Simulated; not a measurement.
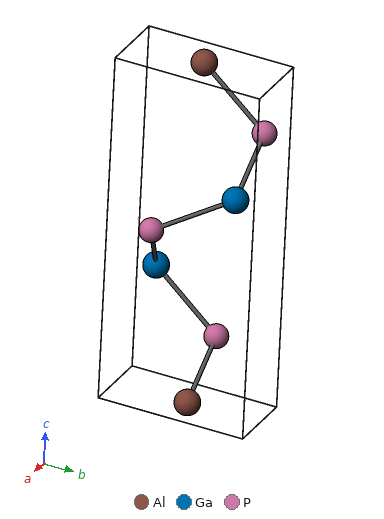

A ball-and-stick rendering, viewed slightly off an axis. Thin lines show the cell (the run's own, in a reduced setting), with boundary atoms drawn in all their periodic places.

```
CELL_PARAMETERS angstrom
0.00000 -3.89466 0.00000
3.89466 0.00000 0.00000
-1.94733 1.94733 8.25766
ATOMIC_POSITIONS crystal
Al 0.50000 0.50000 0.00000
Ga 0.83333 0.83333 0.66665
Ga 0.16667 0.16667 0.33335
P 0.41704 0.91704 0.83407
P 0.08296 0.58296 0.16593
P 0.75000 0.25000 0.50000
```

The numbers come from DFT r2SCAN, scalar-relativistic, plane waves, PAW, using a plane-wave cutoff of 500 eV, k-points about 0.23 Å⁻¹ apart, Gaussian smearing of 0.02 eV, no spin polarisation.

Question: Predict the Bader charges.

Answer: Al +2.18 e; Ga +0.91 e; P -1.55 to -0.91 e.

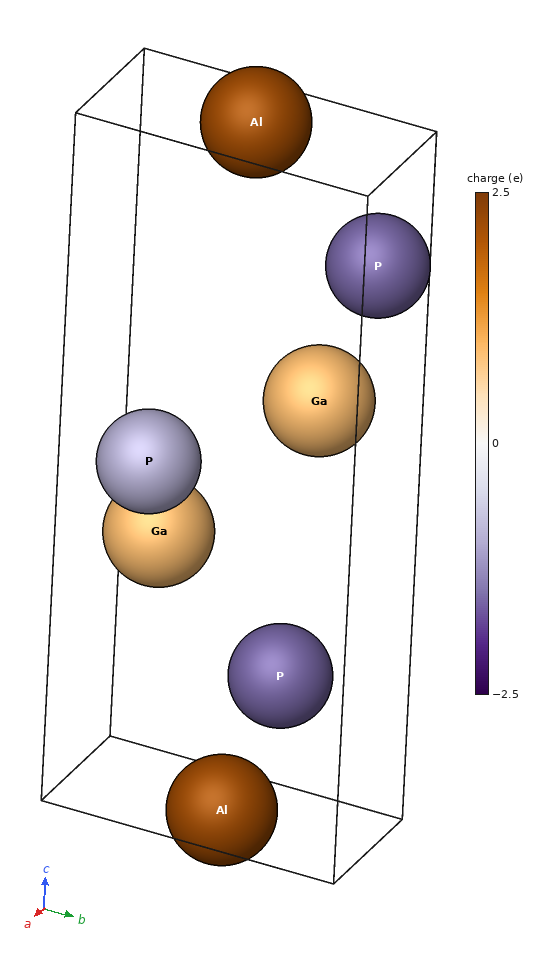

The atoms coloured by those charges.

The initial geometry was a structure type filled with these elements by a generator (whether the compound takes this form wasn't checked). Earlier steps of the study may have refined or changed the cell and positions. It was the input of a calculation with the program.

Time and hardware: the r2SCAN single point behind this (6 atoms in its input) took 3.3 min of wall time on one thread of AMD EPYC 9R45 (Zen 5), with a peak memory of 1.4 GiB. Launch command: `dft run input.yaml --threads 1 --pin off --max-ram 2560MiB --backend cpu --events-out ev --progress --plain --runs-dir out`. The host was shared with other jobs. The program was a development build.
